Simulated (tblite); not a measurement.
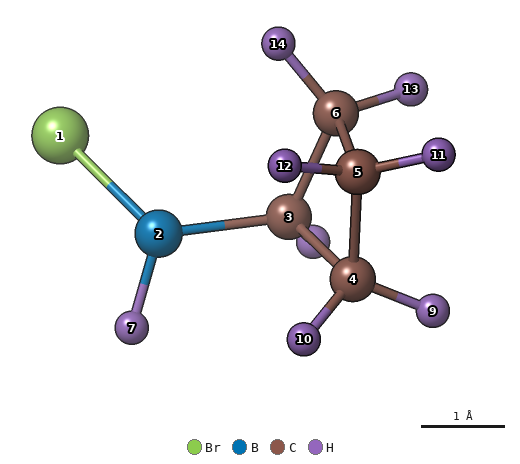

This is the input geometry for a relaxation of C$_{4}$H$_{8}$BBr. The picture is a ball-and-stick view, seen at a tilt.

All numbers below come from tblite 0.8.0, GFN2-xTB geometry optimisation, gas phase.

```xyz
14

Br   -2.8361    1.5132    1.0216
B    -1.7452   -0.0413    0.3824
C    -0.4410    0.2958   -0.4812
C     0.4226   -0.9146   -0.6788
C     1.2513   -0.4349    0.5108
C     0.6830    0.9373    0.2370
H    -2.4193   -0.8852   -0.1156
H    -0.7462    0.7323   -1.4459
H     0.9535   -0.9438   -1.6426
H    -0.0398   -1.8910   -0.3806
H     2.3413   -0.5256    0.3738
H     0.8323   -0.8400    1.4490
H     1.2828    1.5662   -0.4585
H     0.4602    1.4311    1.2063
```

Predict the outcome.

The atom that moves furthest after the best rigid fit is H12 (1.00 Å). Largest moves by element: H 1.00 Å, B 0.62 Å, C 0.32 Å, Br 0.12 Å. Near-neighbour distances that change, for instance: Br1–B2 2.004 → 1.863 Å, C3–C6 1.480 → 1.548 Å, C3–C4 1.500 → 1.552 Å, B2–C3 1.600 → 1.568 Å. Among the angles between lasting bonds that change: C3–B2–H7 112.7° → 121.4°, C6–C3–H8 117.6° → 109.5°, H11–C5–H12 116.8° → 108.9°. Among other motions, torsion angles change about C5–C6 by about 40°, C3–C6 by about 35°, C4–C5 by about 35°. After 80 geometry steps the energy has fallen by 0.979 eV. The run took 0.72 s on 1 thread of Arm Neoverse N1 (shared host).

Step by step:

```json
{"step": "0", "E − E(0), eV": "0.0000"}
{"step": "1", "E − E(0), eV": "-0.3572"}
{"step": "2", "E − E(0), eV": "-0.6139"}
{"step": "3", "E − E(0), eV": "-0.7842"}
{"step": "4", "E − E(0), eV": "-0.8507"}
{"step": "5", "E − E(0), eV": "-0.8901"}
{"step": "6", "E − E(0), eV": "-0.8994"}
{"step": "7", "E − E(0), eV": "-0.9140"}
{"step": "8", "E − E(0), eV": "-0.9213"}
{"step": "9", "E − E(0), eV": "-0.9281"}
{"step": "10", "E − E(0), eV": "-0.9326"}
{"step": "14", "E − E(0), eV": "-0.9451"}
{"step": "17", "E − E(0), eV": "-0.9507"}
{"step": "21", "E − E(0), eV": "-0.9572"}
{"step": "25", "E − E(0), eV": "-0.9603"}
{"step": "28", "E − E(0), eV": "-0.9611"}
{"step": "32", "E − E(0), eV": "-0.9618"}
{"step": "36", "E − E(0), eV": "-0.9631"}
{"step": "39", "E − E(0), eV": "-0.9648"}
{"step": "43", "E − E(0), eV": "-0.9672"}
{"step": "47", "E − E(0), eV": "-0.9685"}
{"step": "51", "E − E(0), eV": "-0.9694"}
{"step": "54", "E − E(0), eV": "-0.9707"}
{"step": "58", "E − E(0), eV": "-0.9723"}
{"step": "62", "E − E(0), eV": "-0.9735"}
{"step": "65", "E − E(0), eV": "-0.9742"}
{"step": "69", "E − E(0), eV": "-0.9757"}
{"step": "73", "E − E(0), eV": "-0.9778"}
{"step": "76", "E − E(0), eV": "-0.9789"}
{"step": "80", "E − E(0), eV": "-0.9792"}
```

Final geometry:

```xyz
14

Br   -2.7282    1.5281    0.9621
B    -1.9861    0.2150   -0.1319
C    -0.4595    0.2375   -0.4888
C     0.3487   -1.0859   -0.4230
C     1.4763   -0.3450    0.3097
C     0.5731    0.8869    0.4638
H    -2.6992   -0.6179   -0.5495
H    -0.3532    0.6683   -1.4931
H     0.6104   -1.5284   -1.3819
H    -0.1313   -1.8477    0.1896
H     2.3417   -0.1600   -0.3236
H     1.8115   -0.8020    1.2386
H     0.9979    1.8310    0.1279
H     0.1973    1.0196    1.4779
```

The end point in the same view:

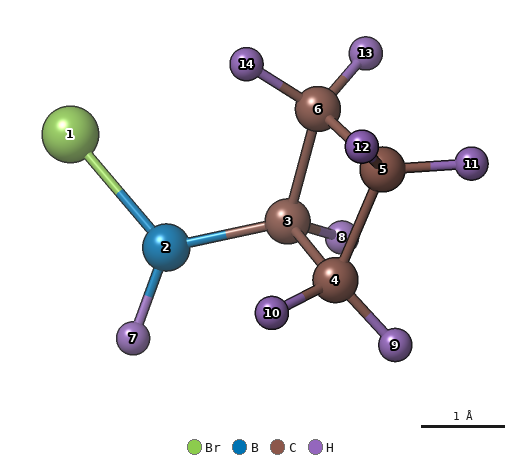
